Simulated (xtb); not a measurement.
**Geometry relaxation of CH$_{5}$ClGeO (part 1 of 2)**

CH$_{5}$ClGeO, SMILES C[O][GeH2][Cl], computed with GFN2-xTB (xtb 6.7.1).

The geometry comes from this level: GFN2-xTB.

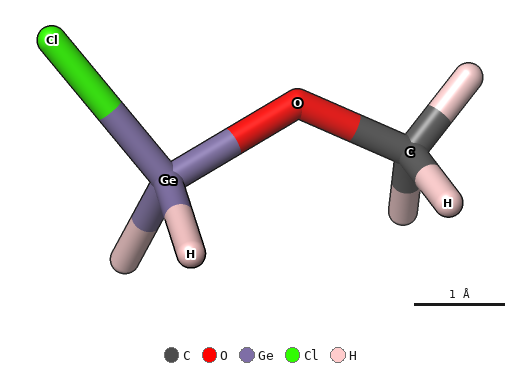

The structure as given in the input (stick view, seen at a tilt). Sticks mark near contacts. Bond lengths as drawn: Cl–Ge 2.07 Å, C–H 1.09 Å, C–O 1.41 Å, Ge–H 1.52 Å and Ge–O 1.76 Å.

The input (input.xyz)
```
9

C     -0.77892000     0.63958000     1.06813000
O     -0.38940000    -0.49276000     0.31799000
Ge     0.74983000    -0.55526000    -1.01683000
Cl     0.73451000    -2.57267000    -1.46173000
H     -1.50337000     0.29511000     1.80686000
H      0.07258000     1.08862000     1.58410000
H     -1.24667000     1.39691000     0.43555000
H      2.11622000    -0.08297000    -0.55970000
H      0.24522000     0.28344000    -2.17439000
```

File xcontrol
```
$chrg 0
$spin 0
$end
```

Launch command:
```bash
xtb input.xyz --opt tight --input xcontrol -P 1 > input.out
```

What the program printed
```
* xtb version 6.7.1
   ID    Z sym.   atoms
    1    6 C      1
    2    8 O      2
    3   32 Ge     3
    4   17 Cl     4
    5    1 H      5-9

           -------------------------------------------------
          |                Calculation Setup                |
           -------------------------------------------------

          program call               : xtb input.xyz --opt tight --input xcontrol -P 1
          coordinate file            : input.xyz
          omp threads                :                     1

           -------------------------------------------------
          |                 G F N 2 - x T B                 |
           -------------------------------------------------

      * Hamiltonian:
        H0-scaling (s, p, d)           1.850000    2.230000    2.230000
        zeta-weighting                 0.500000
      * Dispersion:
        s8                             2.700000
        a1                             0.520000
        a2                             5.000000
        s9                             5.000000
      * Repulsion:
        kExp                           1.500000    1.000000
        rExp                           1.000000
      * Coulomb:
        alpha                          2.000000
        third order                    shell-resolved
        anisotropic                    true
        a3                             3.000000
        a5                             4.000000
        cn-shift                       1.200000
        cn-exp                         4.000000
        max-rad                        5.000000

          ...................................................
          :                      SETUP                      :
          :.................................................:
          :  # basis functions                  33          :
          :  # atomic orbitals                  31          :
          :  # shells                           15          :
          :  # electrons                        26          :
          :  max. iterations                   250          :
          :  Hamiltonian                  GFN2-xTB          :
          :  restarted?                      false          :
          :  GBSA solvation                  false          :
          :  PC potential                    false          :
          :  electronic temp.          300.0000000     K    :
          :  accuracy                    1.0000000          :
          :  -> integral cutoff          0.2500000E+02      :
          :  -> integral neglect         0.1000000E-07      :
          :  -> SCF convergence          0.1000000E-05 Eh   :
          :  -> wf. convergence          0.1000000E-03 e    :
          :  Broyden damping             0.4000000          :
          :  net charge                          0          :
          :  unpaired electrons                  0          :
          ...................................................

 iter      E             dE          RMSdq      gap      omega  full diag
   1    -15.2173638 -0.152174E+02  0.677E+00    6.56       0.0  T
   2    -15.2193370 -0.197326E-02  0.724E+00    8.29       1.0  T
   3    -15.3638130 -0.144476E+00  0.368E+00    7.74       1.0  T
   4    -15.3647187 -0.905754E-03  0.563E-01    7.71       1.0  T
   5    -15.3659291 -0.121041E-02  0.236E-01    7.69       1.0  T
   6    -15.3658681  0.610392E-04  0.239E-01    7.67       1.0  T
   7    -15.3659947 -0.126609E-03  0.623E-02    7.68       1.0  T
   8    -15.3660037 -0.901158E-05  0.435E-02    7.67       1.0  T
   9    -15.3660076 -0.387430E-05  0.185E-02    7.67       1.8  T
  10    -15.3660091 -0.152966E-05  0.606E-03    7.67       5.5  T
  11    -15.3660092 -0.509732E-07  0.488E-03    7.66       6.8  T
  12    -15.3660092 -0.455212E-07  0.186E-03    7.66      18.0  T
  13    -15.3660092 -0.109955E-07  0.305E-04    7.66     109.3  T
  14    -15.3660092 -0.759073E-10  0.237E-04    7.66     140.8  T

   *** convergence criteria satisfied after 14 iterations ***

         #    Occupation            Energy/Eh            Energy/eV
      -------------------------------------------------------------
         1        2.0000           -1.0525929             -28.6425
       ...           ...                  ...                  ...
         7        2.0000           -0.5350106             -14.5584
         8        2.0000           -0.4716421             -12.8340
         9        2.0000           -0.4668341             -12.7032
        10        2.0000           -0.4458008             -12.1309
        11        2.0000           -0.4360029             -11.8642
        12        2.0000           -0.4346054             -11.8262
        13        2.0000           -0.4278863             -11.6434 (HOMO)
        14                         -0.1462401              -3.9794 (LUMO)
        15                         -0.1280571              -3.4846
        16                         -0.0910253              -2.4769
        17                         -0.0637834              -1.7356
        18                          0.0163062               0.4437
       ...                                ...                  ...
        31                          1.1176270              30.4122
      -------------------------------------------------------------
                  HL-Gap            0.2816461 Eh            7.6640 eV
             Fermi-level           -0.2870632 Eh           -7.8114 eV

 SCC (total)                   0 d,  0 h,  0 min,  0.004 sec
 SCC setup                      ...        0 min,  0.000 sec (  1.305%)
 Dispersion                     ...        0 min,  0.000 sec (  0.614%)
 classical contributions        ...        0 min,  0.000 sec (  0.259%)
 integral evaluation            ...        0 min,  0.001 sec ( 15.142%)
 iterations                     ...        0 min,  0.002 sec ( 55.468%)
 molecular gradient             ...        0 min,  0.001 sec ( 25.831%)
 printout                       ...        0 min,  0.000 sec (  1.219%)

         :::::::::::::::::::::::::::::::::::::::::::::::::::::
         ::                     SUMMARY                     ::
         :::::::::::::::::::::::::::::::::::::::::::::::::::::
         :: total energy             -15.289589766285 Eh    ::
         :: gradient norm              0.000262011510 Eh/a0 ::
         :: HOMO-LUMO gap              7.663980579461 eV    ::
         ::.................................................::
         :: SCC energy               -15.366005282162 Eh    ::
         :: -> isotropic ES            0.015184630568 Eh    ::
         :: -> anisotropic ES          0.000372473574 Eh    ::
         :: -> anisotropic XC          0.001549451218 Eh    ::
         :: -> dispersion             -0.004836283221 Eh    ::
         :: repulsion energy           0.076415515877 Eh    ::
         :: add. restraining           0.000000000000 Eh    ::
         :: total charge               0.000000000000 e     ::
         :::::::::::::::::::::::::::::::::::::::::::::::::::::

      -----------------------------------------------------------
     |                   =====================                   |
     |                        A N C O P T                        |
     |                   =====================                   |
     |               Approximate Normal Coordinate               |
     |                Rational Function Optimizer                |
      -----------------------------------------------------------
      -----------------------------------------------------------
     |                   =====================                   |
     |                        A N C O P T                        |
     |                   =====================                   |
     |               Approximate Normal Coordinate               |
     |                Rational Function Optimizer                |
      -----------------------------------------------------------

          ...................................................
          :                      SETUP                      :
          :.................................................:
          :   optimization level             tight          :
          :   max. optcycles                   200          :
          :   ANC micro-cycles                  20          :
          :   degrees of freedom                21          :
          :.................................................:
          :   RF solver                   davidson          :
          :   write xtbopt.log                true          :
          :   linear?                        false          :
          :   energy convergence         0.1000000E-05 Eh   :
          :   grad. convergence          0.8000000E-03 Eh/α :
          :   maxmium RF displ.          1.0000000          :
          :   Hlow (freq-cutoff)         0.1000000E-01      :
          :   Hmax (freq-cutoff)         5.0000000          :
          :   S6 in model hess.         20.0000000          :
          ...................................................

generating ANC from exact Hessian ...
Using Lindh-Hessian (1995)
 Shifting diagonal of input Hessian by    7.6910004453868801E-003
 Lowest  eigenvalues of input Hessian
    0.000000    0.000000    0.000000    0.000000    0.000000    0.000000
    0.010000    0.013635    0.015336    0.016188    0.017174    0.024690
    0.040894    0.045996    0.107396    0.118808    0.131550    0.157644
 Highest eigenvalues
    0.460085    0.492081    0.912466    1.122946    1.150741    1.509111

........................................................................
.............................. CYCLE    1 ..............................
........................................................................

 iter      E             dE          RMSdq      gap      omega  full diag
   1    -15.3660092 -0.153660E+02  0.629E-05    7.66       0.0  T
   2    -15.3660092 -0.202505E-12  0.299E-05    7.66    1116.6  T
   3    -15.3660092 -0.162537E-11  0.313E-05    7.66    1064.5  T
     SCC iter.                  ...        0 min,  0.001 sec
     gradient                   ...        0 min,  0.001 sec
 * total energy  :   -15.2895898 Eh     change       -0.4747669E-10 Eh
   gradient norm :     0.0002617 Eh/α   predicted     0.0000000E+00 (-100.00%)
   displ. norm   :     0.0111191 α      lambda       -0.9231288E-06
   maximum displ.:     0.0095330 α      in ANC's #1, #6, #4, ...

   *** GEOMETRY OPTIMIZATION CONVERGED AFTER 1 ITERATIONS ***

------------------------------------------------------------------------
 total energy gain   :        -0.0000000 Eh       -0.0000 kcal/mol
 total RMSD          :         0.0000000 a0        0.0000 Å
 total power (kW/mol):        -0.0000001 (step)   -0.0000 (real)
------------------------------------------------------------------------

 ANCopt (total)                0 d,  0 h,  0 min,  0.003 sec
 optimizer setup                ...        0 min,  0.000 sec (  1.705%)
 model hessian                  ...        0 min,  0.000 sec (  7.940%)
 ANC generation                 ...        0 min,  0.000 sec (  2.971%)
 coordinate transformation      ...        0 min,  0.000 sec (  0.213%)
 single point calculation       ...        0 min,  0.002 sec ( 81.764%)
 optimization log               ...        0 min,  0.000 sec (  1.614%)
 hessian update                 ...        0 min,  0.000 sec (  0.021%)
 rational function              ...        0 min,  0.000 sec (  2.270%)

================
 final structure:
================
9
 xtb: 6.7.1
C           -0.77892000000000        0.63958000000000        1.06813000000000
O           -0.38940000000000       -0.49276000000000        0.31799000000000
Ge           0.74983000000000       -0.55526000000000       -1.01683000000000
Cl           0.73451000000000       -2.57267000000000       -1.46173000000000
H           -1.50337000000000        0.29511000000000        1.80686000000000
H            0.07258000000000        1.08862000000000        1.58410000000000
H           -1.24667000000000        1.39691000000000        0.43555000000000
H            2.11622000000000       -0.08297000000000       -0.55970000000000
H            0.24522000000000        0.28344000000000       -2.17439000000000

 Bond Distances (Angstroems)
```

Cost: the xtb run behind this (9 atoms in its input) took 0.04 s of wall time on one thread of Intel Xeon 6975P-C (Granite Rapids). The host was shared with other jobs, which can slow a run.
